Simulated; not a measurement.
A series of calculations on BSiNH6Se

**1. Relaxation**

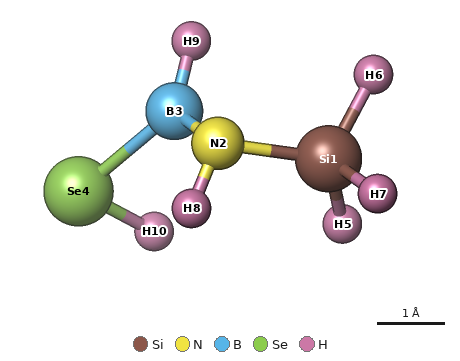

This is the input geometry for a relaxation of BSiNH6Se. The picture is a ball-and-stick view, seen at a tilt.

The run was meant to prepare an end point of a later path (torsion) calculation, from a guessed geometry; whether the relaxed structure still is that end point isn't judged here.

All numbers below come from RKS B3LYP/def2-SVP.

The input:
```yaml
crystal:
  periodic: [false, false, false]
  atoms:
    - { symbol: Si, position_ang: [-0.5866, 1.1895, 0.5096] }
    - { symbol: "N", position_ang: [0.5469, -0.0456, 0.9105] }
    - { symbol: B, position_ang: [0.1352, -1.29, 0.1136] }
    - { symbol: Se, position_ang: [1.4649, -2.0091, -1.302] }
    - { symbol: H, position_ang: [-0.6181, 1.4707, -0.971] }
    - { symbol: H, position_ang: [-1.9825, 0.8328, 0.9146] }
    - { symbol: H, position_ang: [-0.2491, 2.4785, 1.202] }
    - { symbol: H, position_ang: [1.5163, 0.3001, 0.551] }
    - { symbol: H, position_ang: [-0.8425, -1.8345, 0.4043] }
    - { symbol: H, position_ang: [0.6985, -1.1436, -2.3296] }
basis:
  gaussian: { orbitals: def2-SVP }
hamiltonian:
  xc: b3lyp
relax:
  f_tol: 0.015
  max_steps: 40
```

Run as
```bash
dft run input.yaml --threads 2 --pin off --max-ram 3072MiB --backend cpu --events-out ev --progress --plain --runs-dir out
```

**What does the optimiser find from here?**

The largest move after the best rigid fit is that of H10, 1.74 Å. Largest moves by element: H 1.74 Å, N 1.11 Å, Se 0.70 Å, B 0.28 Å, Si 0.26 Å. Some distances before and after: N2–B3 1.534 → 1.407 Å, B3–Se4 2.071 → 1.960 Å, N2–H8 1.090 → 1.019 Å, Se4–H10 1.547 → 1.479 Å. Among the angles between lasting bonds that change: Si1–N2–B3 106.5° → 127.0°, B3–Se4–H10 86.7° → 97.3°, Si1–N2–H8 106.3° → 115.8°. Among other motions, groups turn about B3–Se4 by about 90°. The energy falls by 136.2 kJ/mol in 14 accepted moves (15 points after the start). Largest force component: 3 eV/Å at the start, 0.0096 eV/Å at the end. The line search rejected the trial step at point 12 of the run, counted from 0. The run took 48 s on 2 threads of Arm Neoverse V2, on a shared host, peak memory 0.25 GiB.

The structure at the end:

```xyz
10

Si   -0.7333    1.3734    0.6172
N     0.2663    0.1361   -0.1496
B     0.0448   -1.2537   -0.1448
Se    1.1847   -2.5878   -1.0188
H    -1.1971    2.3638   -0.3983
H    -1.8955    0.6957    1.2451
H     0.0507    2.1144    1.6486
H     1.0885    0.4756   -0.6462
H    -0.9078   -1.7206    0.4262
H     2.1817   -1.6480   -1.5764
```

After the run, drawn alike:

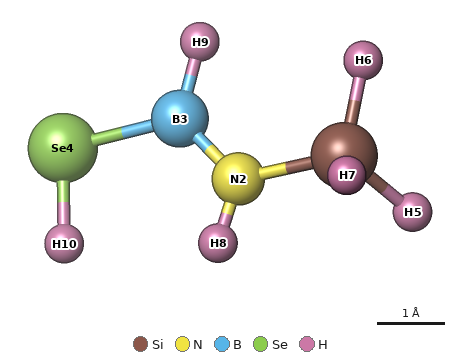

**2. Relaxation**

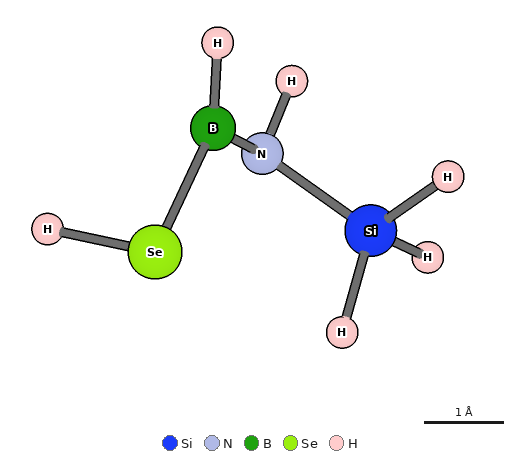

This is the input geometry for a relaxation of BSiNH₆Se. Style: ball-and-stick. Shown from a free direction.

The run was meant to prepare an end point of a later path (torsion) calculation, from a guessed geometry; whether the relaxed structure still is that end point isn't judged here.

All numbers below come from RKS B3LYP/def2-SVP.

Input
```yaml
crystal:
  periodic: [false, false, false]
  atoms:
    - { symbol: Si, position_ang: [-0.5866, 1.1895, 0.5096] }
    - { symbol: "N", position_ang: [0.5469, -0.0456, 0.9105] }
    - { symbol: B, position_ang: [0.1352, -1.29, 0.1136] }
    - { symbol: Se, position_ang: [-1.71081, -2.13151, 0.5298] }
    - { symbol: H, position_ang: [-0.6181, 1.4707, -0.971] }
    - { symbol: H, position_ang: [-1.9825, 0.8328, 0.9146] }
    - { symbol: H, position_ang: [-0.2491, 2.4785, 1.202] }
    - { symbol: H, position_ang: [1.5163, 0.3001, 0.551] }
    - { symbol: H, position_ang: [0.81601, -1.64287, -0.75177] }
    - { symbol: H, position_ang: [-0.9645, -3.05771, 1.51853] }
basis:
  gaussian: { orbitals: def2-SVP }
hamiltonian:
  xc: b3lyp
relax:
  f_tol: 0.015
  max_steps: 40
output:
  orbitals: {}
```

Launched with:
```bash
dft run input.yaml --threads 2 --pin off --max-ram 3072MiB --backend cpu --events-out ev --progress --plain --runs-dir out
```

Where does the relaxation end?

Answer. The energy falls by 144.5 kJ/mol in 23 accepted moves (24 points after the start). Largest force component: 2.7 eV/Å at the start, 0.0086 eV/Å at the end. The line search rejected the trial step at point 21 of the run, counted from 0. The forces were under the threshold at step 19 (counted from 0), but the run went on from there. The atom that moves furthest after the best rigid fit is H9 (1.28 Å). By element the largest moves are H 1.28 Å, N 0.53 Å, B 0.36 Å, Si 0.25 Å, Se 0.17 Å. Among the contacts that change: Si1–Se4 3.506 → 3.631 Å, N2–B3 1.534 → 1.411 Å, B3–Se4 2.071 → 1.970 Å, Se4–H10 1.547 → 1.473 Å. Bond angles that change, for instance: Si1–N2–B3 106.5° → 131.2°, Si1–N2–H8 106.3° → 114.8°, B3–Se4–H10 86.7° → 94.1°. Among other motions, groups turn about B3–Se4 by about 90°. The run took 71 s on 2 threads of Arm Neoverse V2, on a shared host, peak memory 0.25 GiB.

History of the run:

```json
{"step": "0", "E − E(0), kJ/mol": "0.00", "largest force component, eV/Å": "2.6766", "note": ""}
{"step": "1", "E − E(0), kJ/mol": "-53.74", "largest force component, eV/Å": "1.7675", "note": ""}
{"step": "2", "E − E(0), kJ/mol": "-82.03", "largest force component, eV/Å": "0.7250", "note": ""}
{"step": "3", "E − E(0), kJ/mol": "-96.75", "largest force component, eV/Å": "0.6491", "note": ""}
{"step": "4", "E − E(0), kJ/mol": "-114.04", "largest force component, eV/Å": "0.5227", "note": ""}
{"step": "5", "E − E(0), kJ/mol": "-129.04", "largest force component, eV/Å": "0.5538", "note": ""}
{"step": "6", "E − E(0), kJ/mol": "-139.83", "largest force component, eV/Å": "0.3771", "note": ""}
{"step": "7", "E − E(0), kJ/mol": "-143.26", "largest force component, eV/Å": "0.1608", "note": ""}
{"step": "8", "E − E(0), kJ/mol": "-143.92", "largest force component, eV/Å": "0.1371", "note": ""}
{"step": "9", "E − E(0), kJ/mol": "-144.19", "largest force component, eV/Å": "0.0601", "note": ""}
{"step": "10", "E − E(0), kJ/mol": "-144.29", "largest force component, eV/Å": "0.0404", "note": ""}
{"step": "11", "E − E(0), kJ/mol": "-144.32", "largest force component, eV/Å": "0.0350", "note": ""}
{"step": "12", "E − E(0), kJ/mol": "-144.33", "largest force component, eV/Å": "0.0333", "note": ""}
{"step": "13", "E − E(0), kJ/mol": "-144.35", "largest force component, eV/Å": "0.0234", "note": ""}
{"step": "14", "E − E(0), kJ/mol": "-144.36", "largest force component, eV/Å": "0.0244", "note": ""}
{"step": "15", "E − E(0), kJ/mol": "-144.38", "largest force component, eV/Å": "0.0394", "note": ""}
{"step": "16", "E − E(0), kJ/mol": "-144.39", "largest force component, eV/Å": "0.0500", "note": ""}
{"step": "17", "E − E(0), kJ/mol": "-144.40", "largest force component, eV/Å": "0.0476", "note": ""}
{"step": "18", "E − E(0), kJ/mol": "-144.42", "largest force component, eV/Å": "0.0315", "note": ""}
{"step": "19", "E − E(0), kJ/mol": "-144.44", "largest force component, eV/Å": "0.0078", "note": ""}
{"step": "20", "E − E(0), kJ/mol": "-144.45", "largest force component, eV/Å": "0.0091", "note": ""}
{"step": "21", "E − E(0), kJ/mol": "-144.44", "largest force component, eV/Å": "0.0337", "note": "rejected"}
{"step": "22", "E − E(0), kJ/mol": "-144.46", "largest force component, eV/Å": "0.0086", "note": ""}
{"step": "23", "E − E(0), kJ/mol": "-144.46", "largest force component, eV/Å": "0.0179", "note": ""}
{"step": "24", "E − E(0), kJ/mol": "-144.46", "largest force component, eV/Å": "0.0086", "note": ""}
```

Final geometry:

```xyz
10

Si   -0.6856    1.4071    0.4233
N     0.4456    0.0508    0.3966
B     0.2280   -1.3420    0.4539
Se   -1.5787   -2.1063    0.6331
H    -1.1625    1.7643   -0.9444
H    -1.8542    1.0412    1.2678
H     0.0314    2.5803    0.9984
H     1.4245    0.3128    0.2959
H     1.1595   -2.1034    0.3935
H    -1.1053   -3.5008    0.6087
```

After the run, drawn alike:

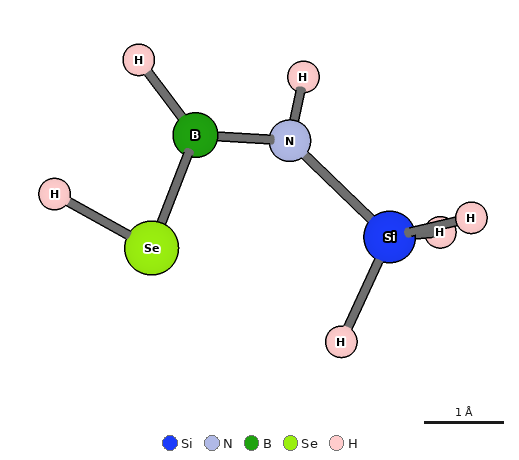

**3. Path**

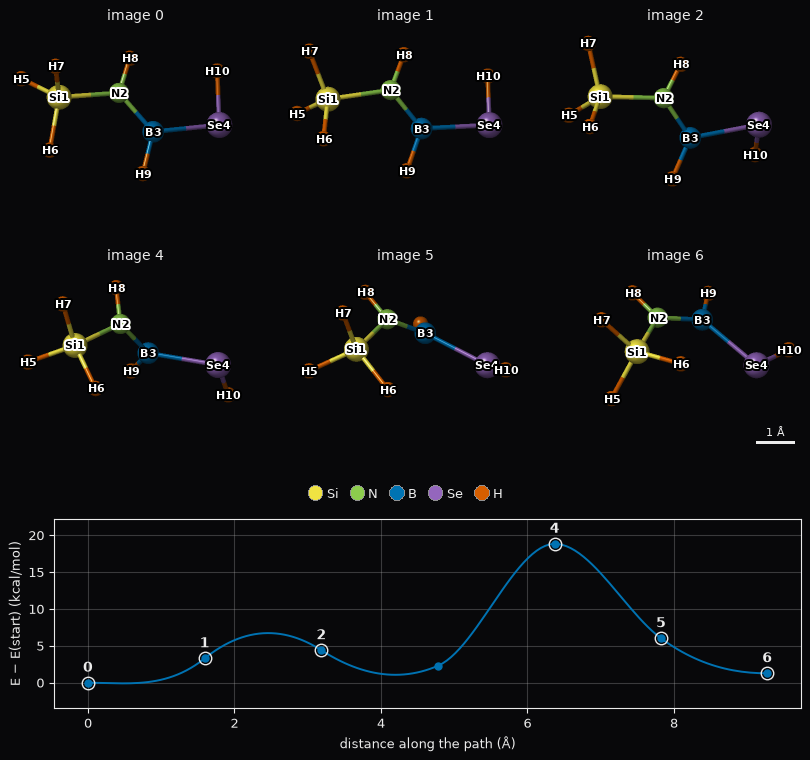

A search for the minimum-energy path of BSiNH$_{6}$Se by the nudged elastic band. Images are numbered from 0 (start) to 6 (end). Style: ball-and-stick. Shown at a tilt.

The calculation used RKS B3LYP/def2-SVP. Run with 5 movable images; climbing image; force threshold 0.05 eV/Å; iteration limit 60; starting path through a guess of the saddle point.

Question: What happens along the path, and what is the barrier?

Answer: Forward barrier 18.8 kcal/mol, backward barrier 17.6 kcal/mol, with image 4 at the top; the reaction energy is +1.3 kcal/mol. The profile has 2 maxima (images 2, 4) with a dip at image 3 (+2.3 kcal/mol), so the process runs in steps. The path has more than one stage, and so few images may leave a stage unresolved. No bond forms or breaks between the ends. Among the angles between lasting bonds that change up to the highest image: N2–B3–Se4 125.4° → 118.0°, N2–Si1–H5 110.2° → 114.4°. The band converged in 17 iterations. The largest component of the band force went from 150 to 0.049 eV/Å. The climbing image converged on the top of the path. Its vibrational analysis gives one imaginary mode (496i cm⁻¹), as a transition state must have.

The run took 3.8 min on 2 threads of Arm Neoverse V2, on a shared host, peak memory 0.25 GiB.
